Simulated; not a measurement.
Run report: CH$_{8}$BFN$_{2}$, geometry relaxation

CH$_{8}$BFN$_{2}$, computed with RKS BLYP-D4/def2-SVP.

The input holds or restrains some coordinates. It belongs to a series of runs on one base structure; here: pulled along the bonds that form and break, towards end A. Figures and captions count atoms from 1; the log counts them from 0 in places.

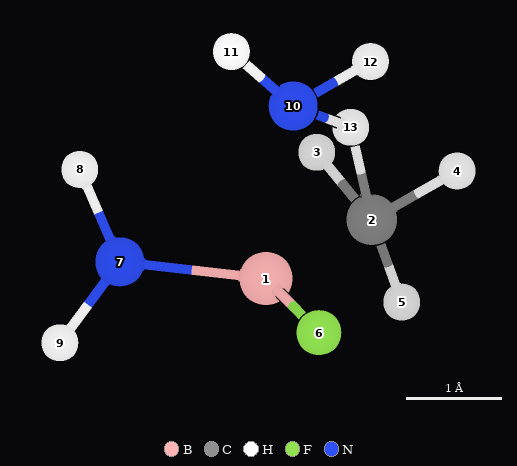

The starting structure (ball-and-stick view, seen at a tilt; atoms are numbered from 1 in the order of the input). Bond lengths as drawn: B–F 1.32 Å, B–N 1.55 Å, C–H 1.11 to 1.21 Å and H–N 1.06 to 1.19 Å.

Results in brief

```tsv
quantity	value
outcome	converged under the restraints of the input
total energy	−7535.7916 eV
mean-field energy	−7535.3529 eV
largest force (length of the vector) at the end, held atoms and coordinates included	0.703 eV/Å
hardware	4 threads of Arm Neoverse V1, 24 GiB of memory available, shared host
wall time	19 s (CPU time 69 s)
peak memory	0.16 GiB
```

The input
```yaml
crystal:
  periodic: [false, false, false]
  atoms:
    - { symbol: B, position_ang: [0.0, 0.0, 0.0] }
    - { symbol: C, position_ang: [0.0, 0.0, 1.95] }
    - { symbol: H, position_ang: [-0.9996, -0.3092, 2.3205] }
    - { symbol: H, position_ang: [0.7676, -0.7111, 2.3205] }
    - { symbol: H, position_ang: [0.232, 1.0203, 2.3205] }
    - { symbol: F, position_ang: [1.1431, 0.0, -0.66] }
    - { symbol: "N", position_ang: [-1.3423, 0.0, -0.775] }
    - { symbol: H, position_ang: [-2.0112, -0.8164, -0.6764] }
    - { symbol: H, position_ang: [-1.5914, 0.8164, -1.4036] }
    - { symbol: "N", position_ang: [-0.2369, -1.7396, 0.5833] }
    - { symbol: H, position_ang: [-0.6522, -2.4652, -0.0683] }
    - { symbol: H, position_ang: [0.0425, -2.0107, 1.5692] }
    - { symbol: H, position_ang: [-0.1566, -1.1499, 1.6165] }
basis:
  gaussian: { orbitals: def2-SVP }
hamiltonian:
  xc: blyp
  dispersion: d4
relax:
  f_tol: 0.15
  max_steps: 25
  restrain:
    - { distance: [0, 9], at: 2.75, k: 30.0 }
    - { distance: [12, 1], at: 2.31, k: 30.0 }
    - { distance: [0, 1], at: 1.6, k: 30.0 }
    - { distance: [12, 9], at: 1.06, k: 30.0 }
```

Command:
```bash
dft run input.yaml --threads 4 --pin off --max-ram 5120MiB --backend cpu --events-out ev --progress --plain --runs-dir out
```

What the program printed
```
The last accepted step is kept in [file] (removed where the run ends without a failure and the disk answers)
Engine: dft, aarch64-unknown-linux-gnu
Functional definition: BLYP
  parameter beta = 0.0042
  parameter a = 0.04918
  parameter b = 0.132
  parameter c = 0.2533
  parameter d = 0.349
  exchange = b88_x(beta = beta)
  correlation = lyp_c(a = a, b = b, c = c, d = d)
1268 factors; their error is unknown
mean field evaluation 1: about -7508.6188 eV, gradient 9.6e1 eV
mean field evaluation 2: about -7444.3761 eV, gradient 1.7e2 eV
mean field evaluation 4: about -7527.4394 eV, gradient 1.8e1 eV
mean field evaluation 8: about -7528.0964 eV, gradient 1.2e-1 eV
mean field evaluation 16: about -7528.0446 eV, gradient 4.0e-3 eV
mean field -7528.04462351 eV, -276.6505372219 hartree, gradient 2.5e-5 eV, S^2 0.000000; 0 other end points of the search recorded, 0 dependent functions left out
the calculation of the forces begins
reference -7528.04494352 eV, -276.6505489824 hartree; 21, 21 occupied and 89, 89 virtual orbitals, 1268 factors
relax step   1: F+E_penalty+E_count = -7528.53435255 eV  Δ(F+E_penalty+E_count) = +0.000e0 eV  max|allowed force component| = 5.456e0 eV/Å  E_restraint = 32.48289079 eV  max|allowed force component, restraints' pulls added| = 3.695e1 eV/Å  Δτ_max = 0.0000 Å  (31 SCF iters, accepted)
  distance B 0 - N 9 = 1.8500 Å
  distance H 12 - C 1 = 1.2075 Å
  distance B 0 - C 1 = 1.9500 Å
  distance H 12 - N 9 = 1.1923 Å
these checks for a lower state are left out or cut short: starts, cluster_reference, orbital_swaps, neighbouring_geometries, increment
1268 factors; their error is unknown
mean field -7528.91505506 eV, -276.6825249914 hartree, gradient 2.5e-5 eV, S^2 0.000000; 0 other end points of the search recorded, 0 dependent functions left out
[... from here on the field's lines of each further geometry are left out, up to the last ...]
relax step   2: F+E_penalty+E_count = -7529.40477716 eV  Δ(F+E_penalty+E_count) = -8.704e-1 eV  max|allowed force component| = 6.549e0 eV/Å  E_restraint = 15.14866581 eV  max|allowed force component, restraints' pulls added| = 1.952e1 eV/Å  Δτ_max = 0.1952 Å  (35 SCF iters, accepted)
relax step   3: F+E_penalty+E_count = -7529.75711778 eV  Δ(F+E_penalty+E_count) = -3.523e-1 eV  max|allowed force component| = 6.670e0 eV/Å  E_restraint = 5.56668291 eV  max|allowed force component, restraints' pulls added| = 8.785e0 eV/Å  Δτ_max = 0.1947 Å  (35 SCF iters, accepted)
relax step   4: F+E_penalty+E_count = -7531.12912085 eV  Δ(F+E_penalty+E_count) = -1.372e0 eV  max|allowed force component| = 5.477e0 eV/Å  E_restraint = 1.51598030 eV  max|allowed force component, restraints' pulls added| = 6.122e0 eV/Å  Δτ_max = 0.1948 Å  (31 SCF iters, accepted)
relax step   5: F+E_penalty+E_count = -7532.62232909 eV  Δ(F+E_penalty+E_count) = -1.493e0 eV  max|allowed force component| = 4.043e0 eV/Å  E_restraint = 0.29744264 eV  max|allowed force component, restraints' pulls added| = 3.974e0 eV/Å  Δτ_max = 0.1949 Å  (30 SCF iters, accepted)
relax step   6: F+E_penalty+E_count = -7533.54144497 eV  Δ(F+E_penalty+E_count) = -9.191e-1 eV  max|allowed force component| = 3.348e0 eV/Å  E_restraint = 0.18362403 eV  max|allowed force component, restraints' pulls added| = 2.865e0 eV/Å  Δτ_max = 0.1998 Å  (29 SCF iters, accepted)
relax step   7: F+E_penalty+E_count = -7534.51114495 eV  Δ(F+E_penalty+E_count) = -9.697e-1 eV  max|allowed force component| = 1.782e0 eV/Å  E_restraint = 0.02868234 eV  max|allowed force component, restraints' pulls added| = 2.262e0 eV/Å  Δτ_max = 0.1976 Å  (36 SCF iters, accepted)
relax step   8: F+E_penalty+E_count = -7535.12569732 eV  Δ(F+E_penalty+E_count) = -6.146e-1 eV  max|allowed force component| = 1.350e0 eV/Å  E_restraint = 0.01275846 eV  max|allowed force component, restraints' pulls added| = 1.304e0 eV/Å  Δτ_max = 0.2000 Å  (36 SCF iters, accepted)
relax step   9: F+E_penalty+E_count = -7535.51785611 eV  Δ(F+E_penalty+E_count) = -3.922e-1 eV  max|allowed force component| = 9.468e-1 eV/Å  E_restraint = 0.00397532 eV  max|allowed force component, restraints' pulls added| = 9.468e-1 eV/Å  Δτ_max = 0.1998 Å  (28 SCF iters, accepted)
relax step  10: F+E_penalty+E_count = -7535.72264640 eV  Δ(F+E_penalty+E_count) = -2.048e-1 eV  max|allowed force component| = 5.810e-1 eV/Å  E_restraint = 0.00462853 eV  max|allowed force component, restraints' pulls added| = 5.340e-1 eV/Å  Δτ_max = 0.2000 Å  (29 SCF iters, accepted)
relax step  11: F+E_penalty+E_count = -7535.77624157 eV  Δ(F+E_penalty+E_count) = -5.360e-2 eV  max|allowed force component| = 5.018e-1 eV/Å  E_restraint = 0.00623011 eV  max|allowed force component, restraints' pulls added| = 2.269e-1 eV/Å  Δτ_max = 0.2000 Å  (27 SCF iters, accepted)
relax step  12: F+E_penalty+E_count = -7535.78357566 eV  Δ(F+E_penalty+E_count) = -7.334e-3 eV  max|allowed force component| = 6.281e-1 eV/Å  E_restraint = 0.00517467 eV  max|allowed force component, restraints' pulls added| = 2.063e-1 eV/Å  Δτ_max = 0.1914 Å  (29 SCF iters, accepted)
relax step  13: F+E_penalty+E_count = -7535.78086884 eV  Δ(F+E_penalty+E_count) = +2.707e-3 eV  max|allowed force component| = 6.039e-1 eV/Å  E_restraint = 0.00512192 eV  max|allowed force component, restraints' pulls added| = 5.012e-1 eV/Å  Δτ_max = 0.0499 Å  (29 SCF iters, rejected (line search))
the calculation of the forces begins
reference -7535.35293878 eV, -276.9191128546 hartree; 21, 21 occupied and 89, 89 virtual orbitals, 1268 factors
relax step  14: F+E_penalty+E_count = -7535.79126566 eV  Δ(F+E_penalty+E_count) = -7.690e-3 eV  max|allowed force component| = 5.345e-1 eV/Å  E_restraint = 0.00565738 eV  max|allowed force component, restraints' pulls added| = 7.537e-2 eV/Å  Δτ_max = 0.0243 Å  (30 SCF iters, accepted)
  distance B 0 - N 9 = 2.7497 Å
  distance H 12 - C 1 = 2.3189 Å
  distance B 0 - C 1 = 1.5954 Å
  distance H 12 - N 9 = 1.0434 Å
1268 factors; their error is unknown
mean field evaluation 128: about -7535.3525 eV, gradient 2.3e-1 eV
```

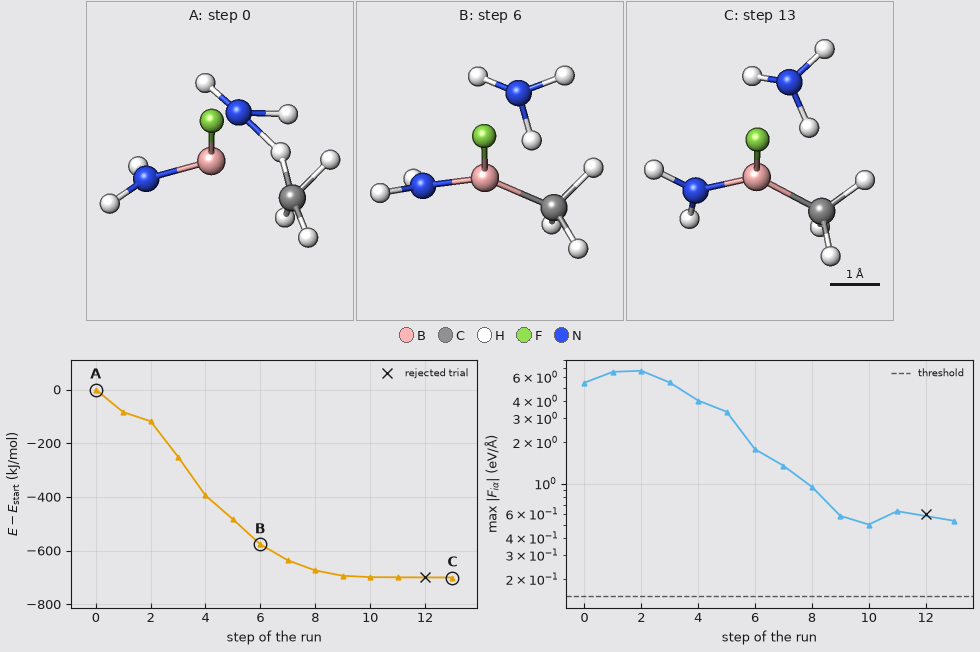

Frames of the restrained relaxation (ball-and-stick view, seen at a tilt) above the curves, on which the letters mark them (the first geometry is step 0 here and step 1 in the log).

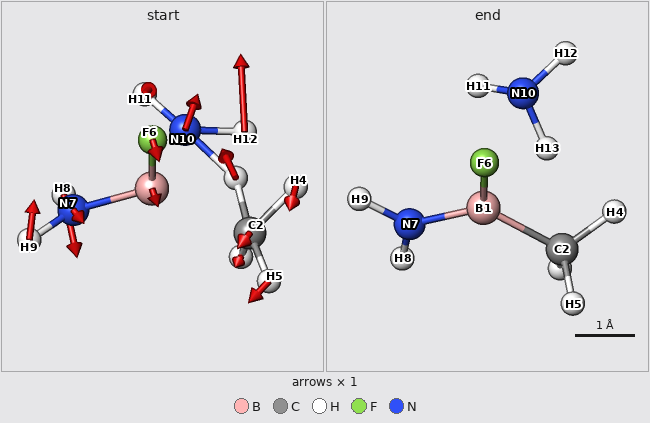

Before (left) and after (right) the restrained relaxation, at one scale (ball-and-stick view, seen at a tilt). The red arrows give the displacements, at true length. After 13 geometry steps the energy has fallen by 700.2 kJ/mol. Largest force component: 5.5 eV/Å at the start, 0.53 eV/Å at the end. The line search rejected the trial step at point 12 (counted from 0) and went back. H12 moves most after the best rigid fit: 1.37 Å. Largest moves by element: H 1.37 Å, N 0.73 Å, F 0.43 Å, C 0.42 Å, B 0.35 Å. Among the contacts that change: C2–H13 1.207 → 2.319 Å, B1–C2 1.950 → 1.595 Å, N10–H13 1.192 → 1.043 Å, B1–N7 1.550 → 1.414 Å. Bonds break: C2–H13 (1.21 → 2.32 Å). Among the angles that change: H12–N10–H13 45.8° → 105.7°, H11–N10–H13 153.8° → 105.5°, H11–N10–H12 120.0° → 105.9°. (Atoms are counted from 1 in the order of the input.)

```
mean field -7535.35260041 eV, -276.9191004195 hartree, gradient 1.0e-5 eV, S^2 0.000000; 1 other end points of the search recorded, 0 dependent functions left out
the calculation of the forces begins
reference -7535.35293878 eV, -276.9191128546 hartree; 21, 21 occupied and 89, 89 virtual orbitals, 1268 factors
Total energy: -7535.79160403 eV, -276.9352335052 hartree
Atom 0 at    -0.056555     0.275226     0.203399 Å, force     0.013072     0.072661     0.063799 eV/Å
Atom 1 at    -0.086874     0.373460     1.795476 Å, force     0.036076     0.229156    -0.061029 eV/Å
Atom 2 at    -1.021580    -0.025610     2.243572 Å, force     0.008772    -0.000444     0.018084 eV/Å
Atom 3 at     0.780388    -0.136253     2.261575 Å, force    -0.024554    -0.019431    -0.025604 eV/Å
Atom 4 at    -0.028201     1.440231     2.111291 Å, force     0.010824    -0.027914    -0.040661 eV/Å
Atom 5 at     1.130191     0.362253    -0.454580 Å, force    -0.021162     0.032796     0.049741 eV/Å
Atom 6 at    -1.236195     0.275130    -0.576239 Å, force    -0.003863    -0.022040     0.034864 eV/Å
Atom 7 at    -2.174992     0.235400    -0.181494 Å, force     0.036223     0.016897    -0.024103 eV/Å
Atom 8 at    -1.207192     0.247190    -1.595951 Å, force    -0.018408    -0.005977    -0.010957 eV/Å
Atom 9 at    -0.050640    -2.440336     0.635529 Å, force    -0.207091     0.211807     0.400408 eV/Å
Atom 10 at    -0.854325    -2.871269     0.153851 Å, force     0.014869     0.028891     0.033785 eV/Å
Atom 11 at     0.460248    -3.216861     1.082900 Å, force    -0.010495     0.018083    -0.012983 eV/Å
Atom 12 at    -0.459273    -1.883961     1.417873 Å, force     0.165737    -0.534484    -0.425343 eV/Å
Dipole moment:    -0.606860    -0.313950     0.143000 e Å
```

Trajectory as extended XYZ (Å, eV, eV/Å), 8 of the 14 frames kept, from step=1 to step=14
```
13
Properties=species:S:1:pos:R:3:forces:R:3 step=1 energy=-7528.53435
B     0.0000    0.0000    0.0000   -3.6137  -4.5191   1.8411
C     0.0000    0.0000    1.9500    0.4150   5.4556   0.1711
H    -0.9996   -0.3092    2.3205   -0.1925   0.8453   0.4032
H     0.7676   -0.7111    2.3205    0.9105   0.7258   0.8596
H     0.2320    1.0203    2.3205    0.1521  -0.3525   0.3858
F     1.1431    0.0000   -0.6600    1.4954   1.3515  -0.3709
N    -1.3423    0.0000   -0.7750    0.9410   1.0333   0.3701
H    -2.0112   -0.8164   -0.6764    0.8766   1.6560  -0.1662
H    -1.5914    0.8164   -1.4036    0.0241  -1.3659   0.8692
N    -0.2369   -1.7396    0.5833    0.4793  -1.7028  -2.5414
H    -0.6522   -2.4652   -0.0683    0.0926   0.2266   1.5941
H     0.0425   -2.0107    1.5692    1.4871  -5.3537  -1.7093
H    -0.1566   -1.1499    1.6165   -3.0674   1.9999  -1.7066
13
Properties=species:S:1:pos:R:3:forces:R:3 step=3 energy=-7529.75712
B    -0.0090    0.2725    0.0945   -1.4598  -3.7901  -0.1081
C     0.0412    0.2933    1.8494   -1.3188  -5.9012  -1.7015
H    -0.9570   -0.2371    2.2963    1.2077   2.0095  -0.9710
H     0.7473   -0.6213    2.2953   -0.3525   2.4512  -1.0300
H     0.2592    1.1297    2.3736    0.7883   3.3315   2.1013
F     1.1368    0.0510   -0.6328   -0.4272   1.6304   0.8528
N    -1.3092    0.0335   -0.7495    1.1929   1.0553   0.9478
H    -1.9796   -0.7729   -0.6691    0.7892   1.3682   0.2798
H    -1.5925    0.7929   -1.3937   -0.0067  -0.6654   0.1845
N    -0.2258   -2.0539    0.6451    2.6168   1.9907   1.0548
H    -0.6953   -2.5446   -0.0636   -1.5626  -1.2651  -0.0159
H     0.1107   -2.2415    1.5738    3.3523  -6.6696   0.5380
H    -0.3318   -1.4670    1.4779   -4.8196   4.4548  -2.1324
13
Properties=species:S:1:pos:R:3:forces:R:3 step=5 energy=-7532.62233
B    -0.0406    0.3393    0.1368    0.0026  -2.6953  -0.7079
C     0.0782    0.3954    1.7711   -1.2112  -4.0435   1.2159
H    -0.9105   -0.1256    2.2370    1.1091   1.6434  -0.9653
H     0.7551   -0.4998    2.2244   -0.3172   2.0580  -1.2800
H     0.2769    1.2320    2.4195    0.1637   1.1504   0.1504
F     1.1188    0.1562   -0.5904   -0.4313   1.3657   0.6837
N    -1.2692    0.0864   -0.6959    0.2102   0.6733   0.6753
H    -1.9383   -0.7035   -0.6368    0.4468   0.8055   0.5123
H    -1.5767    0.7747   -1.3916    0.2817  -0.2420  -0.0766
N    -0.1601   -2.2565    0.7195   -1.8691   3.4902  -1.0986
H    -0.7218   -2.6280   -0.0609    0.4374  -0.8570   1.2423
H     0.2483   -2.4852    1.5575    2.8793  -3.9738   1.6979
H    -0.6651   -1.6510    1.4068   -1.7020   0.6251  -2.0493
13
Properties=species:S:1:pos:R:3:forces:R:3 step=7 energy=-7534.51115
B    -0.0578    0.3226    0.1671    0.4038  -1.2874  -0.3799
C     0.0278    0.3604    1.7787   -0.6229  -1.7627   1.1299
H    -0.9563   -0.0573    2.2416    0.9175   0.7212  -0.6088
H     0.7989   -0.4036    2.1791   -0.5145   1.0048  -0.6143
H     0.2220    1.2838    2.3628    0.0272   0.2748  -0.4728
F     1.1247    0.3228   -0.5416   -0.3857   0.8552   0.4634
N    -1.2511    0.1766   -0.6449   -0.4541   0.7963  -0.4524
H    -1.9869   -0.5375   -0.5354    0.2875   0.6734   0.3705
H    -1.3798    0.7238   -1.5274    0.4388  -0.8064   0.6397
N    -0.2284   -2.3239    0.7376   -1.7569   1.6605   0.7575
H    -0.8819   -2.8536    0.0769    1.7824  -0.0326   1.5256
H     0.5633   -2.5888    1.3490   -0.2797  -1.3000  -1.1353
H    -0.7997   -1.7907    1.4536    0.1565  -0.7973  -1.2229
13
Properties=species:S:1:pos:R:3:forces:R:3 step=8 energy=-7535.12570
B    -0.0292    0.2898    0.1598    0.5182   0.0471  -0.5812
C     0.0247    0.3333    1.7673   -0.5291  -0.9470   0.7661
H    -0.9905   -0.0075    2.1670    0.6691   0.2592  -0.2578
H     0.7752   -0.3791    2.2393   -0.3462   0.5790  -0.4972
H     0.1783    1.3082    2.2883    0.1032   0.0779  -0.5300
F     1.1159    0.5144   -0.5982   -0.6931   0.1672   0.7965
N    -1.2408    0.2091   -0.6095   -0.2404   0.2791  -0.3597
H    -2.0450   -0.4030   -0.4029    0.3240   0.6304   0.1422
H    -1.3013    0.6562   -1.5491    0.2261  -0.7123   0.6139
N    -0.1984   -2.3695    0.7328   -1.1882   1.3502   0.5852
H    -0.8751   -2.9026    0.1195    1.3038  -0.1182   1.1254
H     0.5342   -2.7831    1.3317   -0.3615  -0.9460  -0.8238
H    -0.7528   -1.8317    1.4511    0.2140  -0.6667  -0.9796
13
Properties=species:S:1:pos:R:3:forces:R:3 step=10 energy=-7535.72265
B    -0.0289    0.3047    0.1924    0.3522   0.4550   0.0150
C    -0.0273    0.3538    1.7881    0.0219  -0.0443   0.0629
H    -0.9875   -0.0137    2.2179    0.0865   0.0239   0.0109
H     0.8030   -0.2304    2.2459   -0.0927   0.0913  -0.1112
H     0.0797    1.3993    2.1580    0.0407  -0.0313  -0.1393
F     1.1229    0.5816   -0.5042   -0.3256  -0.1491   0.3204
N    -1.2216    0.2491   -0.5591   -0.3752  -0.1183  -0.5340
H    -2.1165   -0.0981   -0.1913    0.3237   0.2742  -0.1331
H    -1.1959    0.3380   -1.5894   -0.0579  -0.1620   0.5235
N    -0.1450   -2.4094    0.6465   -0.3172   0.4041   0.3617
H    -0.8548   -2.9619    0.1333    0.2301   0.0246   0.2351
H     0.4293   -3.0488    1.2146   -0.0964  -0.1872  -0.1221
H    -0.6625   -1.8294    1.3444    0.2098  -0.5809  -0.4898
13
Properties=species:S:1:pos:R:3:forces:R:3 step=12 energy=-7535.78358
B    -0.0581    0.2810    0.2067    0.1386  -0.0563  -0.0422
C    -0.0831    0.3781    1.7986    0.0536   0.2767  -0.0214
H    -1.0213   -0.0258    2.2362    0.0341   0.0096   0.0494
H     0.7862   -0.1273    2.2714   -0.0956  -0.0100  -0.0851
H    -0.0299    1.4453    2.1202   -0.0081  -0.0712  -0.0641
F     1.1294    0.3385   -0.4595   -0.1070   0.1042   0.1149
N    -1.2376    0.2756   -0.5741   -0.0542   0.0096   0.0429
H    -2.1784    0.2265   -0.1807    0.1025   0.0441  -0.0575
H    -1.2051    0.2483   -1.5953   -0.0237  -0.0197   0.0593
N    -0.0527   -2.4361    0.6319   -0.2515   0.0771   0.4934
H    -0.8540   -2.8739    0.1439    0.1208   0.1055   0.1330
H     0.4648   -3.2145    1.0795   -0.1122   0.1586  -0.0839
H    -0.4651   -1.8811    1.4185    0.2027  -0.6281  -0.5386
13
Properties=species:S:1:pos:R:3:forces:R:3 step=14 energy=-7535.79127
B    -0.0566    0.2752    0.2034    0.0131   0.0727   0.0638
C    -0.0869    0.3735    1.7955    0.0361   0.2292  -0.0610
H    -1.0216   -0.0256    2.2436    0.0088  -0.0004   0.0181
H     0.7804   -0.1363    2.2616   -0.0246  -0.0194  -0.0256
H    -0.0282    1.4402    2.1113    0.0108  -0.0279  -0.0407
F     1.1302    0.3623   -0.4546   -0.0212   0.0328   0.0497
N    -1.2362    0.2751   -0.5762   -0.0039  -0.0220   0.0349
H    -2.1750    0.2354   -0.1815    0.0362   0.0169  -0.0241
H    -1.2072    0.2472   -1.5960   -0.0184  -0.0060  -0.0110
N    -0.0506   -2.4403    0.6355   -0.2071   0.2118   0.4004
H    -0.8543   -2.8713    0.1539    0.0149   0.0289   0.0338
H     0.4602   -3.2169    1.0829   -0.0105   0.0181  -0.0130
H    -0.4593   -1.8840    1.4179    0.1657  -0.5345  -0.4253
```
